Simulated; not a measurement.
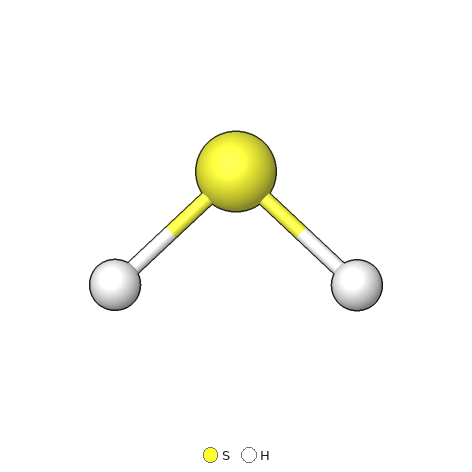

Computed geometry: PBE0-D4/def2-TZVP optimisation. Properties computed with RKS PBE0-D4/def2-TZVP.

What does the calculation give?

The species is H₂S.
- dipole moment: 1.16 D

Cost: the PBE0-D4/def2-TZVP relaxation behind this (3 atoms in its input) took 1.6 s of wall time on 2 threads of Intel Xeon Platinum 8259CL. The host was shared with other jobs. The program was a development build.
